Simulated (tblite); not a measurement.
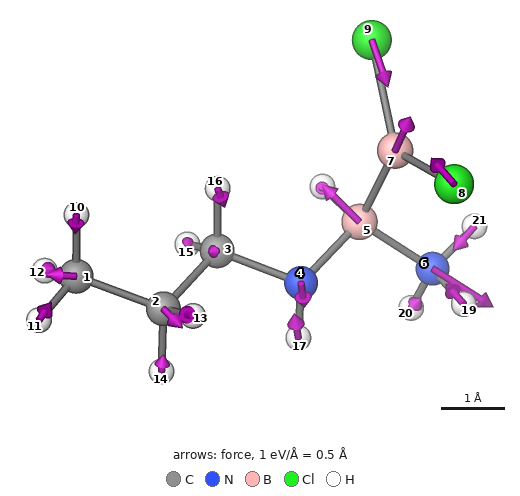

Starting geometry of C₃H₁₂B₂Cl₂N₂ with the computed forces as purple arrows. A ball-and-stick model, seen at a tilt.

All numbers below come from GFN2-xTB geometry optimisation, gas phase in tblite 0.8.0. 

What follows when this structure is relaxed?

It isn't relaxed: the largest force vector, on an N atom, is 2.44 eV/Å. The final displacements have little in common with the starting forces (cosine between the two patterns 0.09). Over 210 geometry steps the energy falls by 24.9 kcal/mol. The largest move after the best rigid fit is that of an H atom, 2.11 Å. Largest moves by element: H 2.11 Å, N 1.61 Å, C 0.80 Å, Cl 0.55 Å, B 0.40 Å. Some distances before and after: B–N 1.537 → 1.905 Å, B–Cl 1.835 → 1.724 Å, B–N 1.541 → 1.433 Å, B–Cl 1.853 → 1.754 Å. Among the angles between lasting bonds that change: C–N–B 112.4° → 126.6°, B–N–H 108.1° → 120.1°, N–B–H 107.9° → 97.9°. Among other motions, groups turn about B–B by about 65°, B–N by about 50°. The run took 3.8 s on 1 thread of Arm Neoverse N1, with other jobs on the host.
